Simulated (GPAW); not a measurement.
**Settings that the conductance of a W chain with an O atom bridging one bond needs**

How do the numerical settings move the conductance of a W chain with an O atom bridging one bond?

Program: GPAW 26.7.0. Level of theory: GPAW LCAO, PAW setups; Landauer transmission from Green's functions with principal layers (ASE), zero bias. Results are calculated unless marked as measured.

### 1. The starting structure

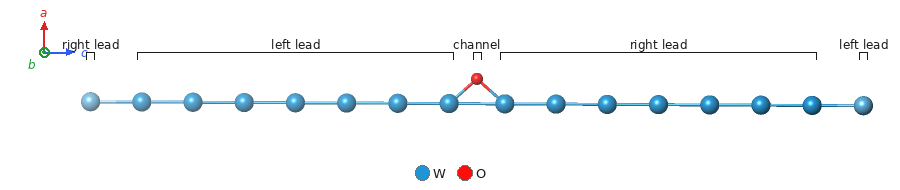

The starting structure, seen from the side, with the c axis across the page (tungsten blue, oxygen red). Some periodic images of atoms are drawn too.

The cell holds 15 atoms: 14 W and 1 O. Cell: a = 9.000 Å, b = 9.000 Å, c = 31.700 Å, α = 90.0°, β = 90.0°, γ = 90.0°. Regions: left lead, 7 atoms (7 W); channel, 1 atom (1 O); right lead, 7 atoms (7 W). Vacuum lies along a and b. The structure is stacked along c, and the current runs across the ab planes.

As a file:

```cif
data_structure
_symmetry_space_group_name_H-M 'P 1'
_symmetry_Int_Tables_number 1
_cell_length_a 9.0000
_cell_length_b 9.0000
_cell_length_c 31.7000
_cell_angle_alpha 90.000
_cell_angle_beta 90.000
_cell_angle_gamma 90.000
_cell_volume 2567.70
loop_
_atom_site_label
_atom_site_type_symbol
_atom_site_fract_x
_atom_site_fract_y
_atom_site_fract_z
_atom_site_occupancy
W1 W 0.50000 0.50000 0.03549 1
W2 W 0.50000 0.50000 0.10647 1
W3 W 0.50000 0.50000 0.17744 1
W4 W 0.50000 0.50000 0.24842 1
W5 W 0.50000 0.50000 0.31940 1
W6 W 0.50000 0.50000 0.39038 1
W7 W 0.50000 0.50000 0.46136 1
O8 O 0.62079 0.50000 0.50000 1
W9 W 0.50000 0.50000 0.53864 1
W10 W 0.50000 0.50000 0.60962 1
W11 W 0.50000 0.50000 0.68060 1
W12 W 0.50000 0.50000 0.75158 1
W13 W 0.50000 0.50000 0.82256 1
W14 W 0.50000 0.50000 0.89353 1
W15 W 0.50000 0.50000 0.96451 1
```

### 2. Base settings

All settings start at ordinary values; they are then varied in turn, with meshes following the cell where its length changes.

Contents of run.py:

```python
import json
import numpy as np
from ase import Atoms
from ase.transport.calculators import TransportCalculator
from gpaw import GPAW, FermiDirac
from gpaw.lcao.tools import get_lcao_hamiltonian
from scipy.linalg import eigh

# The junction with lead layers at both ends, along the third cell vector
device = Atoms(
    ['W', 'W', 'W', 'W', 'W', 'W', 'W', 'O', 'W', 'W', 'W', 'W', 'W', 'W', 'W'],
    positions=[
        [4.50000, 4.50000, 1.12500],
        [4.50000, 4.50000, 3.37500],
        [4.50000, 4.50000, 5.62500],
        [4.50000, 4.50000, 7.87500],
        [4.50000, 4.50000, 10.12500],
        [4.50000, 4.50000, 12.37500],
        [4.50000, 4.50000, 14.62500],
        [5.58709, 4.50000, 15.85000],
        [4.50000, 4.50000, 17.07500],
        [4.50000, 4.50000, 19.32500],
        [4.50000, 4.50000, 21.57500],
        [4.50000, 4.50000, 23.82500],
        [4.50000, 4.50000, 26.07500],
        [4.50000, 4.50000, 28.32500],
        [4.50000, 4.50000, 30.57500]],
    cell=[[9.0, 0.0, 0.0], [0.0, 9.0, 0.0], [0.0, 0.0, 31.7]],
    pbc=True)

# One principal layer of the lead: the first 5 atoms of the device
lead = Atoms(
    ['W', 'W', 'W', 'W', 'W'],
    positions=[
        [4.50000, 4.50000, 1.12500],
        [4.50000, 4.50000, 3.37500],
        [4.50000, 4.50000, 5.62500],
        [4.50000, 4.50000, 7.87500],
        [4.50000, 4.50000, 10.12500]],
    cell=[[9.0, 0.0, 0.0], [0.0, 9.0, 0.0], [0.0, 0.0, 11.25]],
    pbc=True)

settings = dict(mode='lcao', basis='dzp', xc='PBE', h=0.18,
                occupations=FermiDirac(0.1), maxiter=250,
                mixer=dict(beta=0.1, nmaxold=8, weight=100.0),
                convergence=dict(density=0.0001))
energies = np.arange(-2, 2 + 1e-9, 0.05)
eta = 0.0001
n1, n2 = 1, 1
# k and -k transmit alike, so half of the mesh across the current serves
mesh = [(i, j) for i in range(n1) for j in range(n2) if (i, j) <= (-i % n1, -j % n2)]
weights = np.array([1 if (i, j) == (-i % n1, -j % n2) else 2 for i, j in mesh]) / (n1 * n2)

# [... helper functions left out ...]
fermi_lead = ground_state(lead, (1, 1, 10), 'lead.txt')
fermi_device = ground_state(device, (1, 1, 3), 'device.txt')
# [... loop over the mesh left out, but for ...]
        # Shift the lead onto the potential of the device's first layer
        shift = ((H[:, 0, 0] - H0[:, 0, 0]) / S0[0, 0]).real.mean()
# [...]
kT = 8.617333e-5 * 77
bias = [0.1, 0.2, 0.5, 1.0, 1.5, 2.0]
# [... integrals and printing left out ...]
```

On the command line:

```console
> OMP_NUM_THREADS=1 OPENBLAS_NUM_THREADS=2 python run.py
```

Output:

```text
basis functions: device 419, principal layer 145
Fermi level: lead -2.6611 eV, device -2.6408 eV; lead shifted by 0.0063 eV
largest coupling past the next layer 7.88e-06 eV, largest misfit of the first layer 0.033 eV
  E-E_F (eV)   T (one spin)  [channel counts left out]
    -2.000    1.6639e+00
    -1.950    1.7429e+00
    -1.900    1.8147e+00
    -1.850    1.8770e+00
    -1.800    1.9306e+00
    -1.750    1.9785e+00
    -1.700    2.0235e+00
    -1.650    2.0685e+00
    -1.600    2.1155e+00
    -1.550    2.1656e+00
    -1.500    2.2188e+00
    -1.450    2.2746e+00
    -1.400    2.3319e+00
    -1.350    2.3895e+00
    -1.300    2.4464e+00
    -1.250    2.5018e+00
[...]
1.650    1.7582e+00
     1.700    1.4225e+00
     1.750    1.2774e+00
     1.800    9.4126e-01
     1.850    6.8536e-01
     1.900    4.0192e-01
     1.950    3.0924e-01
     2.000    2.8872e-01
conductance at 77 K: 4.7418 G0 a cell; thermopower -0.08375 uV/K
current from the zero-bias T(E) at 0.1 V: 36.732 uA
current from the zero-bias T(E) at 0.2 V: 73.427 uA
current from the zero-bias T(E) at 0.5 V: 182.87 uA
current from the zero-bias T(E) at 1.0 V: 360.39 uA
current from the zero-bias T(E) at 1.5 V: 523.18 uA
current from the zero-bias T(E) at 2.0 V: 663.94 uA
```

Elapsed: 4.9 min, on 2 threads of Intel Xeon Platinum 8559C (Emerald Rapids), shared host; peak memory 1.9 GiB.

Numbers from this step:

```yaml
conductance: 4.742 G₀
largest_coupling_past_the_next_principal_layer: 7.88e-6 eV
largest_misfit_of_the_first_principal_layer: 0.03258 eV
shift_that_aligns_the_lead: 0.006272 eV
basis_functions_of_the_junction: 419
basis_functions_of_a_principal_layer: 145
transmission_at_the_fermi_level_one_spin: 4.742
```

One spin. The transmission, zone mean by energy, zero at the Fermi level:

| energy (eV) | transmission, zone mean |
| --- | --- |
| -2.0000 | 1.66 |
| -1.7500 | 1.98 |
| -1.5000 | 2.22 |
| -1.2500 | 2.50 |
| -1.0000 | 2.77 |
| -0.7500 | 3.13 |
| -0.5000 | 4.28 |
| -0.2500 | 4.61 |
| 0.0000 | 4.74 |
| 0.1000 | 4.75 |
| 0.2500 | 4.74 |
| 0.5000 | 4.65 |
| 0.7500 | 4.46 |
| 1.0000 | 4.19 |
| 1.2500 | 3.93 |
| 1.5000 | 2.22 |
| 1.7500 | 1.28 |
| 2.0000 | 0.289 |

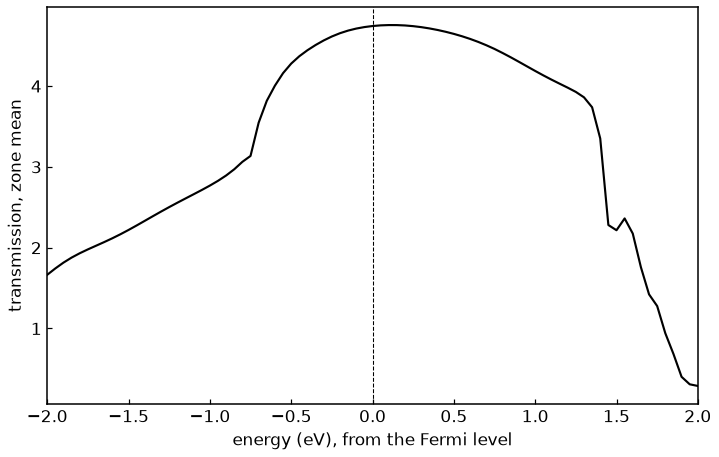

Transmission, zone mean, plotted against energy.

Not self-consistent under bias; the bias window is split evenly. Table of current through one cell, from the zero-bias transmission by bias:

| bias (V) | current through one cell, from the zero-bias transmission (mA) |
| --- | --- |
| 0.100 | 0.0367 |
| 0.200 | 0.0734 |
| 0.500 | 0.183 |
| 1.000 | 0.360 |
| 1.500 | 0.523 |
| 2.000 | 0.664 |

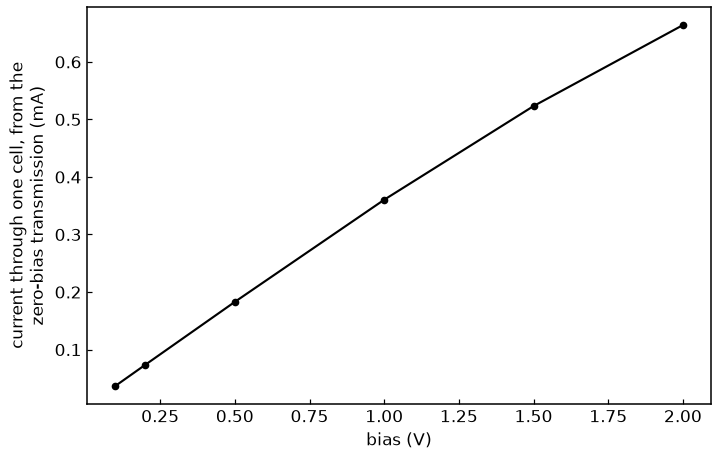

Current through one cell, from the zero-bias transmission against bias.

Couplings past the next layer reach 7.9e-6 eV, small enough to drop; the matrix elements of the cell's first layer differ from the bulk lead's by up to 0.033 eV. That layer keeps its own values in the calculation, and only beyond it is the lead taken as perfect. The Fermi levels of lead and junction count from different zeros of potential, one for each periodic cell; with both set to zero, the small remaining shift is what aligns them. Without spin-orbit coupling, which is large for these atoms, channel counts and T are those of the scalar-relativistic bands. By hand: G = 4.742 × 77.48 μS = 367 μS, a resistance of 2.72 kΩ; at 0.1 V a linear junction would pass 36.7 μA, and the integral over the bias window gives 36.7 μA.

### 3. Varying the periods in a principal layer

A principal layer must be long enough that orbitals couple only to the neighbouring layers.

Edit run.py of step 2 so:

```diff
@@ -30,5 +30,5 @@
 
-# One principal layer of the lead: the first 5 atoms of the device
+# One principal layer of the lead: the first 3 atoms of the device
 lead = Atoms(
-    ['W', 'W', 'W', 'W', 'W'],
+    ['W', 'W', 'W'],
     positions=[
@@ -36,6 +36,4 @@
         [4.50000, 4.50000, 3.37500],
-        [4.50000, 4.50000, 5.62500],
-        [4.50000, 4.50000, 7.87500],
-        [4.50000, 4.50000, 10.12500]],
-    cell=[[9.0, 0.0, 0.0], [0.0, 9.0, 0.0], [0.0, 0.0, 11.25]],
+        [4.50000, 4.50000, 5.62500]],
+    cell=[[9.0, 0.0, 0.0], [0.0, 9.0, 0.0], [0.0, 0.0, 6.75]],
     pbc=True)
@@ -54,3 +52,3 @@
 # [... helper functions left out ...]
-fermi_lead = ground_state(lead, (1, 1, 10), 'lead.txt')
+fermi_lead = ground_state(lead, (1, 1, 17), 'lead.txt')
 fermi_device = ground_state(device, (1, 1, 3), 'device.txt')
```

Output:

```text
basis functions: device 419, principal layer 87
Fermi level: lead -2.6619 eV, device -2.6408 eV; lead shifted by -0.0029 eV
largest coupling past the next layer 8.60e-02 eV, largest misfit of the first layer 0.022 eV
  E-E_F (eV)   T (one spin)  [channel counts left out]
    -2.000    1.8549e+00
    -1.950    1.8968e+00
    -1.900    1.9409e+00
    -1.850    1.9904e+00
    -1.800    2.0374e+00
    -1.750    2.0490e+00
    -1.700    2.1063e+00
    -1.650    2.1505e+00
    -1.600    2.1588e+00
    -1.550    1.7383e+00
    -1.500    1.8896e+00
    -1.450    1.5669e+00
    -1.400    1.6762e+00
    -1.350    2.0928e+00
    -1.300    2.3968e+00
    -1.250    2.6288e+00
[...]
1.650    2.3105e+00
     1.700    1.8614e+00
     1.750    1.1254e+00
     1.800    9.0547e-01
     1.850    5.6720e-01
     1.900    1.5933e-01
     1.950    1.9941e-01
     2.000    3.3891e-01
conductance at 77 K: 4.848 G0 a cell; thermopower -0.07659 uV/K
current from the zero-bias T(E) at 0.1 V: 37.554 uA
current from the zero-bias T(E) at 0.2 V: 75.062 uA
current from the zero-bias T(E) at 0.5 V: 186.89 uA
current from the zero-bias T(E) at 1.0 V: 360.48 uA
current from the zero-bias T(E) at 1.5 V: 514.03 uA
current from the zero-bias T(E) at 2.0 V: 657.08 uA
```

It took 4.1 min on 2 threads; peak memory 1.8 GiB.

Numbers from this step:

```
conductance                                    : 4.848 G₀
largest coupling past the next principal layer : 0.08601 eV
largest misfit of the first principal layer    : 0.02206 eV
shift that aligns the lead                     : -0.002917 eV
basis functions of a principal layer           : 87
transmission at the Fermi level (one spin)     : 4.849
```

One spin. Table of transmission, zone mean by energy, zero at the Fermi level:

| energy (eV) | transmission, zone mean |
| --- | --- |
| -2.0000 | 1.85 |
| -1.7500 | 2.05 |
| -1.6000 | 2.16 |
| -1.5000 | 1.89 |
| -1.2500 | 2.63 |
| -1.0000 | 2.87 |
| -0.7500 | 3.10 |
| -0.5000 | 3.73 |
| -0.2500 | 4.71 |
| 0.0000 | 4.85 |
| 0.1000 | 4.86 |
| 0.2500 | 4.85 |
| 0.4000 | 4.74 |
| 0.5000 | 4.72 |
| 0.7500 | 4.53 |
| 1.0000 | 4.23 |
| 1.2500 | 3.81 |
| 1.5000 | 3.14 |
| 1.7500 | 1.13 |
| 2.0000 | 0.339 |

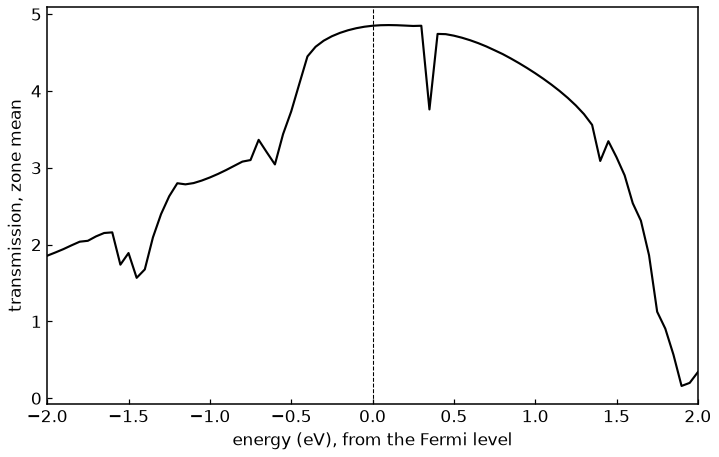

Transmission, zone mean against energy.

Not self-consistent under bias; the bias window is split evenly. Table of current through one cell, from the zero-bias transmission by bias:

| bias (V) | current through one cell, from the zero-bias transmission (mA) |
| --- | --- |
| 0.100 | 0.0376 |
| 0.200 | 0.0751 |
| 0.500 | 0.187 |
| 1.000 | 0.360 |
| 1.500 | 0.514 |
| 2.000 | 0.657 |

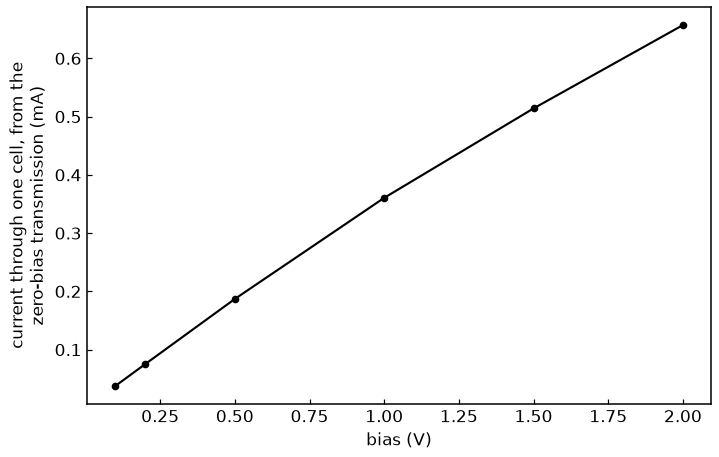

Current through one cell, from the zero-bias transmission, plotted against bias.

The conductance, 4.85 G₀, lies 2.2 % above that of the base run. Couplings past the next layer reach 0.086 eV, too large to drop without error; the matrix elements of the cell's first layer differ from the bulk lead's by up to 0.022 eV. That layer keeps its own values in the calculation, and only beyond it is the lead taken as perfect.

### 4. Periods in a principal layer

Edit run.py of step 3 so:

```diff
@@ -30,5 +30,5 @@
 
-# One principal layer of the lead: the first 3 atoms of the device
+# One principal layer of the lead: the first 4 atoms of the device
 lead = Atoms(
-    ['W', 'W', 'W'],
+    ['W', 'W', 'W', 'W'],
     positions=[
@@ -36,4 +36,5 @@
         [4.50000, 4.50000, 3.37500],
-        [4.50000, 4.50000, 5.62500]],
-    cell=[[9.0, 0.0, 0.0], [0.0, 9.0, 0.0], [0.0, 0.0, 6.75]],
+        [4.50000, 4.50000, 5.62500],
+        [4.50000, 4.50000, 7.87500]],
+    cell=[[9.0, 0.0, 0.0], [0.0, 9.0, 0.0], [0.0, 0.0, 9.0]],
     pbc=True)
@@ -52,3 +53,3 @@
 # [... helper functions left out ...]
-fermi_lead = ground_state(lead, (1, 1, 17), 'lead.txt')
+fermi_lead = ground_state(lead, (1, 1, 13), 'lead.txt')
 fermi_device = ground_state(device, (1, 1, 3), 'device.txt')
```

Output:

```text
basis functions: device 419, principal layer 116
Fermi level: lead -2.6634 eV, device -2.6408 eV; lead shifted by 0.0083 eV
largest coupling past the next layer 3.68e-04 eV, largest misfit of the first layer 0.035 eV
  E-E_F (eV)   T (one spin)  [channel counts left out]
    -2.000    1.5669e+00
    -1.950    1.6802e+00
    -1.900    1.7928e+00
    -1.850    1.8910e+00
    -1.800    1.9606e+00
    -1.750    2.0110e+00
    -1.700    2.0534e+00
    -1.650    2.0999e+00
    -1.600    2.1642e+00
    -1.550    2.2625e+00
    -1.500    2.4139e+00
    -1.450    2.6064e+00
    -1.400    2.5335e+00
    -1.350    1.6081e+00
    -1.300    1.0842e+00
    -1.250    1.0935e+00
[...]
1.650    2.2572e+00
     1.700    1.7295e+00
     1.750    1.0988e+00
     1.800    8.6774e-01
     1.850    6.6243e-01
     1.900    4.1680e-01
     1.950    3.3578e-01
     2.000    3.1314e-01
conductance at 77 K: 4.7099 G0 a cell; thermopower -0.04626 uV/K
current from the zero-bias T(E) at 0.1 V: 36.488 uA
current from the zero-bias T(E) at 0.2 V: 72.95 uA
current from the zero-bias T(E) at 0.5 V: 181.86 uA
current from the zero-bias T(E) at 1.0 V: 358.99 uA
current from the zero-bias T(E) at 1.5 V: 520.87 uA
current from the zero-bias T(E) at 2.0 V: 655.68 uA
```

The job ended after 3.9 min (2 threads; peak memory 1.9 GiB).

Numbers from this step:

```yaml
conductance: 4.710 G₀
largest_coupling_past_the_next_principal_layer: 3.68e-4 eV
largest_misfit_of_the_first_principal_layer: 0.03492 eV
shift_that_aligns_the_lead: 0.008268 eV
basis_functions_of_a_principal_layer: 116
transmission_at_the_fermi_level_one_spin: 4.710
```

One spin. Transmission, zone mean against energy, zero at the Fermi level:

| energy (eV) | transmission, zone mean |
| --- | --- |
| -2.000 | 1.57 |
| -1.800 | 1.96 |
| -1.600 | 2.16 |
| -1.450 | 2.61 |
| -1.400 | 2.53 |
| -1.200 | 1.21 |
| -1.000 | 1.98 |
| -0.800 | 3.01 |
| -0.600 | 3.95 |
| -0.400 | 4.45 |
| -0.200 | 4.65 |
| 0.000 | 4.71 |
| 0.100 | 4.72 |
| 0.200 | 4.71 |
| 0.400 | 4.67 |
| 0.600 | 4.58 |
| 0.800 | 4.41 |
| 1.000 | 4.15 |
| 1.200 | 3.83 |
| 1.400 | 3.38 |
| 1.600 | 2.60 |
| 1.800 | 0.868 |
| 2.000 | 0.313 |

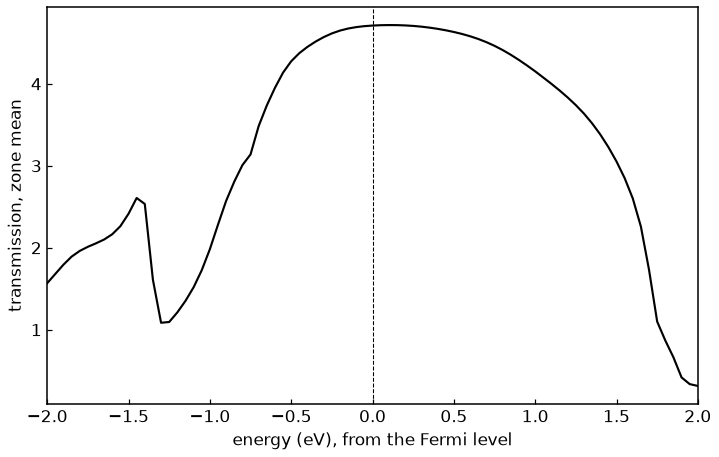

Transmission, zone mean, plotted against energy.

Not self-consistent under bias; the bias window is split evenly. The current through one cell, from the zero-bias transmission by bias:

| bias (V) | current through one cell, from the zero-bias transmission (mA) |
| --- | --- |
| 0.100 | 0.0365 |
| 0.200 | 0.0730 |
| 0.500 | 0.182 |
| 1.000 | 0.359 |
| 1.500 | 0.521 |
| 2.000 | 0.656 |

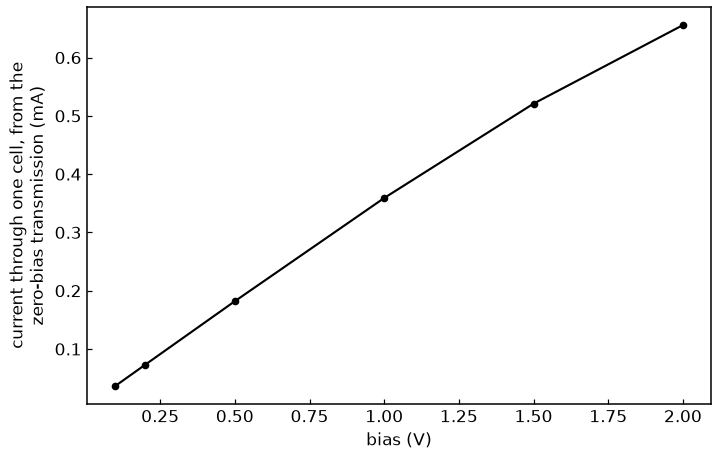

Current through one cell, from the zero-bias transmission, plotted against bias.

The conductance, 4.71 G₀, lies 0.7 % below that of the base run. Couplings past the next layer reach 3.7e-4 eV, small enough to drop; the matrix elements of the cell's first layer differ from the bulk lead's by up to 0.035 eV. That layer keeps its own values in the calculation, and only beyond it is the lead taken as perfect.

### 5. Periods in a principal layer

Edit run.py of step 4 so:

```diff
@@ -30,5 +30,5 @@
 
-# One principal layer of the lead: the first 4 atoms of the device
+# One principal layer of the lead: the first 6 atoms of the device
 lead = Atoms(
-    ['W', 'W', 'W', 'W'],
+    ['W', 'W', 'W', 'W', 'W', 'W'],
     positions=[
@@ -37,4 +37,6 @@
         [4.50000, 4.50000, 5.62500],
-        [4.50000, 4.50000, 7.87500]],
-    cell=[[9.0, 0.0, 0.0], [0.0, 9.0, 0.0], [0.0, 0.0, 9.0]],
+        [4.50000, 4.50000, 7.87500],
+        [4.50000, 4.50000, 10.12500],
+        [4.50000, 4.50000, 12.37500]],
+    cell=[[9.0, 0.0, 0.0], [0.0, 9.0, 0.0], [0.0, 0.0, 13.5]],
     pbc=True)
@@ -53,3 +55,3 @@
 # [... helper functions left out ...]
-fermi_lead = ground_state(lead, (1, 1, 13), 'lead.txt')
+fermi_lead = ground_state(lead, (1, 1, 9), 'lead.txt')
 fermi_device = ground_state(device, (1, 1, 3), 'device.txt')
```

Output:

```text
basis functions: device 419, principal layer 174
Fermi level: lead -2.6614 eV, device -2.6408 eV; lead shifted by 0.0146 eV
largest coupling past the next layer 9.82e-14 eV, largest misfit of the first layer 0.240 eV
  E-E_F (eV)   T (one spin)  [channel counts left out]
    -2.000    1.9426e+00
    -1.950    1.8493e+00
    -1.900    1.8095e+00
[...]
1.950    3.3385e-01
     2.000    3.1152e-01
conductance at 77 K: 4.7162 G0 a cell; thermopower -0.05332 uV/K
current from the zero-bias T(E) at 0.1 V: 36.536 uA
current from the zero-bias T(E) at 0.2 V: 73.047 uA
current from the zero-bias T(E) at 0.5 V: 182.06 uA
current from the zero-bias T(E) at 1.0 V: 359.16 uA
current from the zero-bias T(E) at 1.5 V: 521.79 uA
current from the zero-bias T(E) at 2.0 V: 661.39 uA
```

Elapsed: 4.3 min, on 2 threads; peak memory 2 GiB.

The conductance, 4.72 G₀, lies 0.5 % below that of the base run. Couplings past the next layer reach 9.8e-14 eV, small enough to drop; the matrix elements of the cell's first layer differ from the bulk lead's by up to 0.24 eV. That layer keeps its own values in the calculation, and only beyond it is the lead taken as perfect.

(Part 1 of 4 ends here.)

[Logs are printed without paths, hosts, clocks, repeated set-up lines and the standing remarks that a program may print on its own settings, such as how far it seeks lower states.]

[Hosts, paths, dates, database ids (printed as entryN), source tags and the programs' standing remarks are cut or masked in the printed files.]
